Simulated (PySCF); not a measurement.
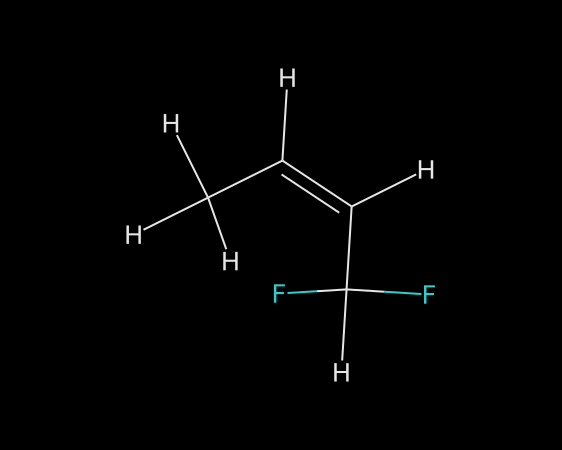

> Write the SMILES.

C/C=C\C(F)F

> Give the formula, hydrogens included.

C4H6F2.

> An optimisation with GFN2-xTB gave a structure of which point group?

C1. Other conformers may differ.

The parts below concern this one geometry. Atoms keep their numbers from picture to picture. The geometry was computed by an optimisation with GFN2-xTB. No frequency run is at hand to confirm it as a minimum.

**Geometry**

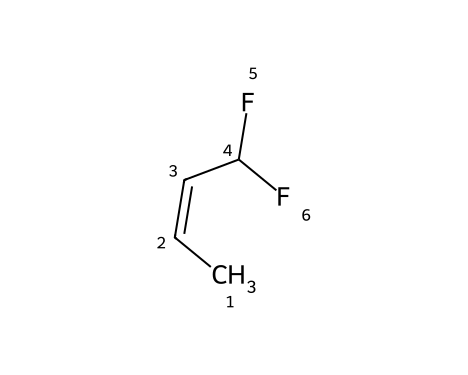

Skeletal drawing with numbered atoms; wedges and dashes mark any stereocentres. The configuration is that of a computed structure (GFN2-xTB).

> Assign CIP descriptors.

C2=C3: Z.

**Electronic properties**

No frequency run is at hand to confirm it as a minimum. Level of theory: PBE0/def2-SVPD, gas phase (PySCF 2.14.0). Excitations: vertical, linear response.

> What is the mean static polarisability?

51.5 bohr³.

> Estimate the HOMO–LUMO gap.

7.54 eV.

> Give the HOMO energy (Kohn–Sham orbital) at this level.

−7.96 eV.

> Give the dipole moment at this level.

2.80 D.

**NMR shielding**

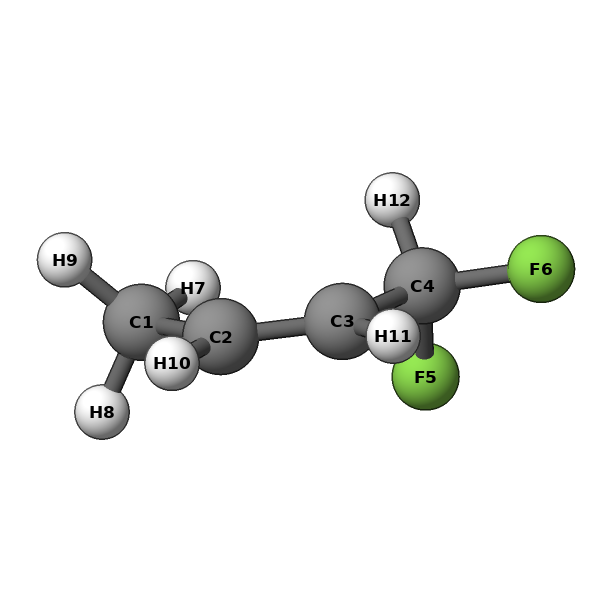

No frequency run is at hand to confirm it as a minimum. Properties computed with GIAO PBE0/pcSseg-1 NMR shielding, non-relativistic, gas phase (PySCF 2.14.0). Principal shieldings σ11 ≤ σ22 ≤ σ33, span Ω = σ33 − σ11, skew κ = 3(σiso − σ22)/Ω.

> Which C atom has the most anisotropic shielding?

C2, with a span of 243 ppm.

Give the shielding tensors of the C atoms.

```csv
atom,σ11,σ22,σ33,σiso,Ω,κ
C1,152.8,169.9,183.1,168.6,30.3,−0.13
C2,−77.7,40.4,165.0,42.6,242.7,0.03
C3,−51.9,75.1,133.3,52.2,185.2,−0.37
C4,47.4,66.0,90.6,68.0,43.3,0.14
```

Shieldings and span in ppm.

**Bond orders**

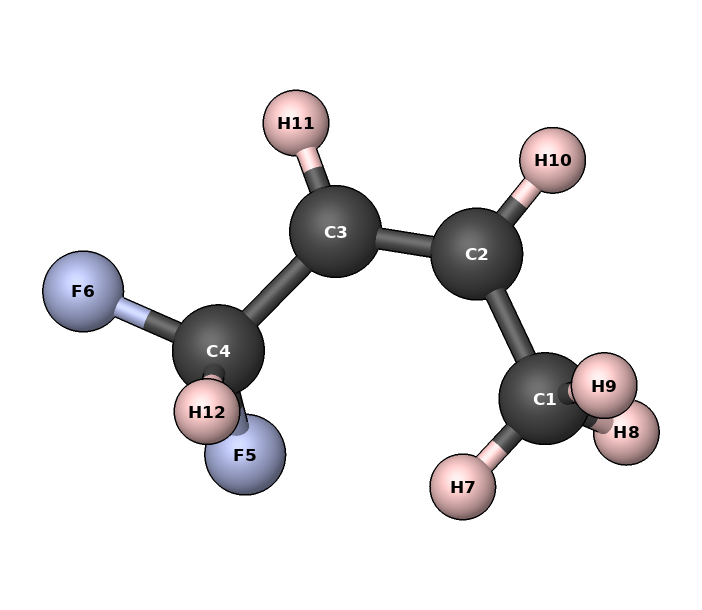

Every bond is drawn as one stick. No frequency run is at hand to confirm it as a minimum. Method: PBE0/pcSseg-1 (PySCF 2.14.0).

> Which bond has the highest Mayer bond order?

C2–C3, 1.91, at a length of 1.324 Å.

List the Mayer bond orders of C1–C2, C1–H7, C1–H8, C1–H9, C2–C3, C2–H10, C3–C4, C3–H11, C4–F5, C4–F6, C4–H12.

| bond | Mayer order | length (Å) |
| --- | --- | --- |
| C1–C2 | 1.07 | 1.489 |
| C1–H7 | 0.96 | 1.085 |
| C1–H8 | 0.94 | 1.090 |
| C1–H9 | 0.95 | 1.089 |
| C2–C3 | 1.91 | 1.324 |
| C2–H10 | 0.95 | 1.082 |
| C3–C4 | 1.02 | 1.499 |
| C3–H11 | 0.95 | 1.079 |
| C4–F5 | 0.95 | 1.364 |
| C4–F6 | 0.94 | 1.355 |
| C4–H12 | 0.95 | 1.103 |

**Charges**

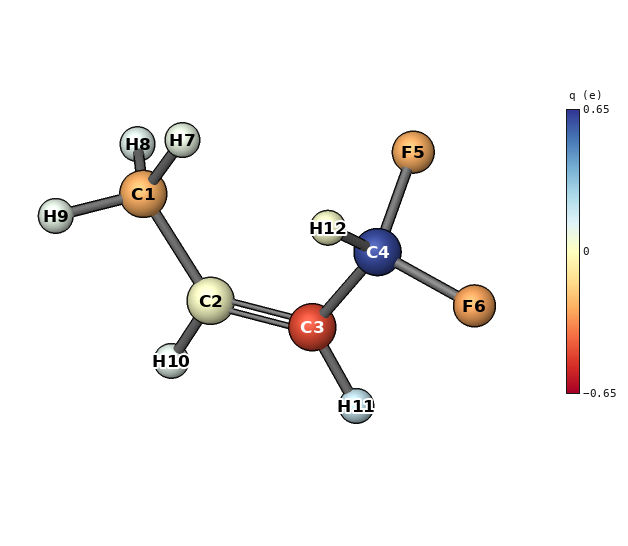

Atoms are coloured by their ESP-fitted charges. No frequency run is at hand to confirm it as a minimum. Properties computed with PBE0/pcSseg-1, gas phase (PySCF 2.14.0).

Give the ESP-fitted charges atom by atom.

```
atom  value (e)
  C1      −0.25
  C2       0.02
  C3      −0.46
  C4       0.61
  F5      −0.25
  F6      −0.27
  H7       0.09
  H8       0.11
  H9       0.09
 H10       0.11
 H11       0.19
 H12       0.02
```

Wall time of the runs with 12 atoms in the input: PBE0/pcSseg-1 NMR shielding, 7.6 s; TDDFT PBE0/def2-SVPD, 12 s. They ran on one thread of Intel Xeon 6975P-C. This isn't a like-for-like benchmark. The hosts were shared with other jobs.
